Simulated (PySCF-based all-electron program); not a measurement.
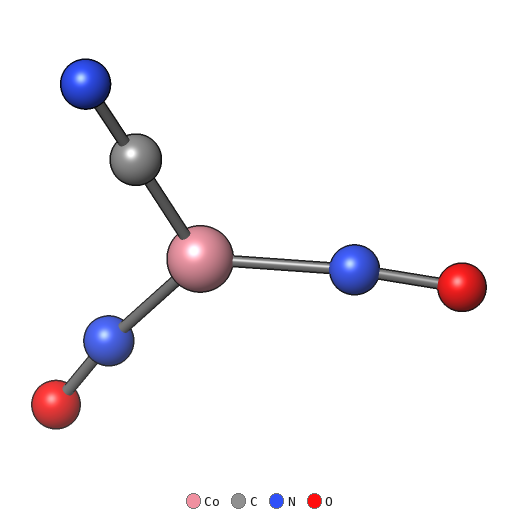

Figure drawn from computed geometries-based all-electron program.

A ball-and-stick model of a molecule. Every bond is drawn as one stick, whatever its order.

The species is neutral and a spin singlet. Geometry: a fixed input geometry, not necessarily a minimum.

What does the picture show?

The molecule is CCoN₃O₂. All atoms lie on one plane. Coordination: 1 Co trigonal planar; 1 C linear; 2 N linear.
